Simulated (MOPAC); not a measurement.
**C2H3NSe (SMILES NC1=C[Se]1): levels of theory compared**

We compute a comparison of 6 runs (MNDO, PM3, PM6, PM6-D3H4, PM6-ORG, PM7) of C2H3NSe. 

The calculation is run with MOPAC 23.2.5.

3 further runs of the same task are left out: 2 that didn't finish, 1 set aside as unsound or not needed.

### 1 The system as given

The species is C2H3NSe (7 atoms), meant as a singlet with charge 0. As SMILES, `NC1=C[Se]1`. Geometry: a GFN2-xTB relaxation, a rough one for these elements and not checked as a minimum. This is one conformer, not always the lowest.

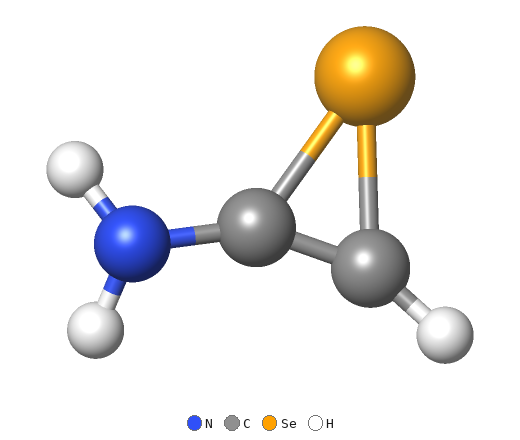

The structure, seen from a chosen angle (nitrogen blue, carbon grey, selenium orange, hydrogen white).

### 2 Energy and forces at MNDO (run 1)

File c2h3nse.mop:

```
MNDO 1SCF BONDS DISP GRADIENTS AUX(PRECISION=6) THREADS=1
C2H3NSe

N 0.016130 1 1.017750 1 0.738080 1
C 0.101030 1 -0.045860 1 -0.066780 1
C -0.136000 1 -1.272270 1 -0.376360 1
Se 0.904000 1 -0.365850 1 -1.860850 1
H -0.749120 1 1.032910 1 1.397170 1
H 0.260190 1 1.911120 1 0.338660 1
H -0.396240 1 -2.277800 1 -0.169920 1
```

The run is started by

```sh
$ mopac c2h3nse.mop
```

c2h3nse.out:

```text
MOPAC v23.2.5
MNDO CALCULATION RESULTS
[...]
           Empirical Formula: C2 H3 N Se  =     7 atoms
      MOLECULAR POINT GROUP   :   C1
[...]
     SCF FIELD WAS ACHIEVED
[...]
                              SUM =         68.60744 KCAL/MOL = FINAL HEAT OF FORMATION
          TOTAL ENERGY            =       -670.22876 EV
          ELECTRONIC ENERGY       =      -1882.21232 EV
          CORE-CORE REPULSION     =       1211.98356 EV
          COSMO AREA              =        108.31 SQUARE ANGSTROMS
          COSMO VOLUME            =         93.57 CUBIC ANGSTROMS
          GRADIENT NORM           =         73.08514          =       27.62359 PER ATOM
          IONIZATION POTENTIAL    =          8.202449 EV
          HOMO LUMO ENERGIES (EV) =         -8.202 -0.735
          NO. OF FILLED LEVELS    =         11
          MOLECULAR WEIGHT        =        120.0124         POINT GROUP:  C1
[...]
              NET ATOMIC CHARGES AND DIPOLE CONTRIBUTIONS
  ATOM NO.   TYPE          CHARGE      No. of ELECS.   s-Pop       p-Pop
    1          N          -0.268467        5.2685     1.48313     3.78534
    2          C           0.069263        3.9307     1.17869     2.75204
    3          C          -0.150433        4.1504     1.23119     2.91924
    4         Se          -0.174701        6.1747     1.97308     4.20162
    5          H           0.174336        0.8257     0.82566
    6          H           0.193040        0.8070     0.80696
    7          H           0.156962        0.8430     0.84304
 DIPOLE           X         Y         Z       TOTAL
 POINT-CHG.    -1.332     0.818     2.215     2.711
 HYBRID        -0.570     0.323    -0.044     0.657
 SUM           -1.902     1.142     2.171     3.104
[...]
 * JOB ENDED NORMALLY *
[...]
```

Run time: 0.04 s. Hardware: 1 thread of Arm Neoverse N1, shared host.

### 3 Energy and forces at PM3 (run 2)

File job.mop:

```
DISP BONDS GRADIENTS 1SCF PM3 AUX(PRECISION=6) T=10M THREADS=1
C2H3NSe gradient

N      0.016130 +1     1.017750 +1     0.738080 +1
C      0.101030 +1    -0.045860 +1    -0.066780 +1
C     -0.136000 +1    -1.272270 +1    -0.376360 +1
Se     0.904000 +1    -0.365850 +1    -1.860850 +1
H     -0.749120 +1     1.032910 +1     1.397170 +1
H      0.260190 +1     1.911120 +1     0.338660 +1
H     -0.396240 +1    -2.277800 +1    -0.169920 +1
```

The run is started by

```sh
$ mopac job.mop
```

job.out:

```text
MOPAC v23.2.5
PM3 CALCULATION RESULTS
[...]
           Empirical Formula: C2 H3 N Se  =     7 atoms
      MOLECULAR POINT GROUP   :   C1
[...]
     SCF FIELD WAS ACHIEVED
[...]
                              SUM =         71.27191 KCAL/MOL = FINAL HEAT OF FORMATION
          TOTAL ENERGY            =       -637.83161 EV
          ELECTRONIC ENERGY       =      -1801.04340 EV
          CORE-CORE REPULSION     =       1163.21179 EV
          COSMO AREA              =        108.31 SQUARE ANGSTROMS
          COSMO VOLUME            =         93.57 CUBIC ANGSTROMS
          GRADIENT NORM           =         79.62455          =       30.09525 PER ATOM
          IONIZATION POTENTIAL    =          8.388551 EV
          HOMO LUMO ENERGIES (EV) =         -8.389 -1.354
          NO. OF FILLED LEVELS    =         11
          MOLECULAR WEIGHT        =        120.0124         POINT GROUP:  C1
[...]
              NET ATOMIC CHARGES AND DIPOLE CONTRIBUTIONS
  ATOM NO.   TYPE          CHARGE      No. of ELECS.   s-Pop       p-Pop
    1          N           0.197170        4.8028     1.27072     3.53211
    2          C          -0.159225        4.1592     1.21160     2.94762
    3          C          -0.232737        4.2327     1.21055     3.02219
    4         Se          -0.101691        6.1017     1.95303     4.14866
    5          H           0.042778        0.9572     0.95722
    6          H           0.061818        0.9382     0.93818
    7          H           0.191888        0.8081     0.80811
 DIPOLE           X         Y         Z       TOTAL
 POINT-CHG.    -0.793     1.280     2.311     2.758
 HYBRID        -0.917     0.088     0.180     0.939
 SUM           -1.711     1.368     2.491     3.317
[...]
 * JOB ENDED NORMALLY *
[...]
```

Run time: 0.04 s. Hardware: 1 thread of Arm Neoverse N1, shared host.

Runs 3 to 5 aren't shown in full; the table further down has their settings and results.

### 4 Energy and forces at PM7 (run 6)

File job.mop:

```
PM7 1SCF DISP GRADIENTS BONDS AUX(PRECISION=9) THREADS=1
C2H3NSe, PM7

N 0.016130 1 1.017750 1 0.738080 1
C 0.101030 1 -0.045860 1 -0.066780 1
C -0.136000 1 -1.272270 1 -0.376360 1
Se 0.904000 1 -0.365850 1 -1.860850 1
H -0.749120 1 1.032910 1 1.397170 1
H 0.260190 1 1.911120 1 0.338660 1
H -0.396240 1 -2.277800 1 -0.169920 1
```

The run is started by

```sh
$ mopac job.mop
```

job.out:

```text
MOPAC v23.2.5
PM7 CALCULATION RESULTS
[...]
           Empirical Formula: C2 H3 N Se  =     7 atoms
      MOLECULAR POINT GROUP   :   C1
[...]
     SCF FIELD WAS ACHIEVED
[...]
     *    FINAL HEAT OF FORMATION     =     65.05939 KCAL/MOL
     *    SUM OF CONTRIBUTIONS TO HoF =     60.45147 KCAL/MOL
     *                     DIFFERENCE =      4.60792 KCAL/MOL
          TOTAL ENERGY            =       -629.28876 EV
          ELECTRONIC ENERGY       =      -1769.73859 EV
          CORE-CORE REPULSION     =       1140.44983 EV
          COSMO AREA              =        108.31 SQUARE ANGSTROMS
          COSMO VOLUME            =         93.57 CUBIC ANGSTROMS
          GRADIENT NORM           =        259.84995          =       98.21405 PER ATOM
          IONIZATION POTENTIAL    =          7.746634 EV
          HOMO LUMO ENERGIES (EV) =         -7.747 -0.552
          NO. OF FILLED LEVELS    =         11
          MOLECULAR WEIGHT        =        120.0124         POINT GROUP:  C1
[...]
                             CARTESIAN COORDINATES
   1    N        0.016130000     1.017750000     0.738080000
   2    C        0.101030000    -0.045860000    -0.066780000
   3    C       -0.136000000    -1.272270000    -0.376360000
   4   Se        0.904000000    -0.365850000    -1.860850000
   5    H       -0.749120000     1.032910000     1.397170000
   6    H        0.260190000     1.911120000     0.338660000
   7    H       -0.396240000    -2.277800000    -0.169920000
           Empirical Formula: C2 H3 N Se  =     7 atoms
      MOLECULAR POINT GROUP   :   C1
[...]
 DIPOLE           X         Y         Z       TOTAL
 POINT-CHG.    -0.889     1.586     1.154     2.154
 HYBRID        -0.532     0.419     0.334     0.755
 SUM           -1.421     2.004     1.488     2.872
[...]
 * JOB ENDED NORMALLY *
[...]
```

Wall time 0.04 s (1 thread of Arm Neoverse N1, shared host).

### 5 The series

```csv
run,level,heat of formation (kcal/mol),dipole moment (D),HOMO energy (eV),LUMO energy (eV),wall time
1,MNDO,68.61,3.10,-8.20,-0.73,0.04 s
2,PM3,71.27,3.32,-8.39,-1.35,0.04 s
3,PM6,66.86,3.31,-7.96,-0.49,0.04 s
4,PM6-D3H4,69.02,3.31,-7.96,-0.49,0.06 s
5,PM6-ORG,66.69,3.20,-7.55,-0.40,0.06 s
6,PM7,65.06,2.87,-7.75,-0.55,0.04 s
```

### 6 Results

| quantity | value |
| --- | --- |
| run 6: total energy | -23.12594 Eh |
| run 6: dipole moment | 2.87 D |
| run 6: HOMO energy | -7.75 eV |
| run 6: LUMO energy | -0.55 eV |
| run 6: HOMO–LUMO gap | 7.20 eV |
| run 6: dispersion energy | -0.43 kJ/mol |
| run 6: heat of formation at this unrelaxed shape | 65.1 kcal/mol |
| run 6: largest force on an atom | 8.426 eV/Å |

**Reading.** The dipole moment (its size) runs from 2.87 D (PM7) to 3.32 D (PM3). The HOMO–LUMO gap runs from 7.03 eV (PM3) to 7.47 eV (PM6). Force-field and semi-empirical energies have zeros of their own, so their totals don't compare. All runs together took 0.28 s, the longest 0.06 s.
